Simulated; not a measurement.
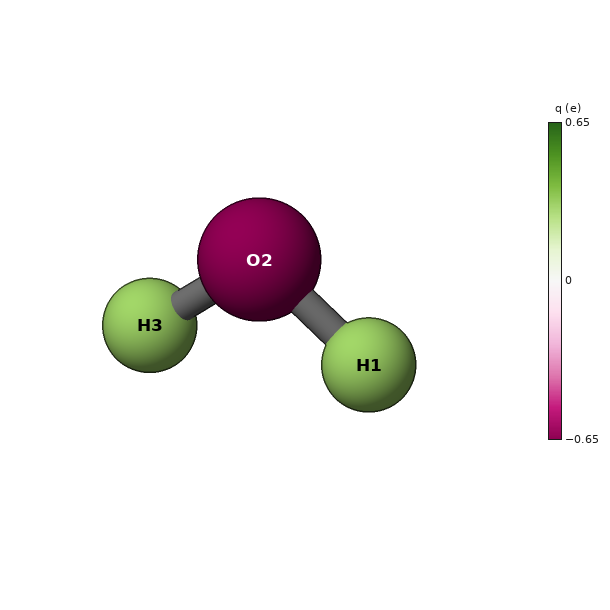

Atoms are coloured by their Mulliken charges. The geometry was computed by an optimisation with PBE0-D4/def2-TZVP. Level of theory: RKS PBE0-D4/def2-TZVP.

Give the Mulliken charges atom by atom.

```tsv
atom	value (e)
H1	0.32
O2	−0.65
H3	0.32
```

Mulliken values depend strongly on the basis set and can even reverse the polarity of a bond.

The PBE0-D4/def2-TZVP relaxation behind this (3 atoms in its input) took 0.5 s of wall time on 4 threads of AMD EPYC 7R13. The host was shared, so the time is rough. The program was a development build.
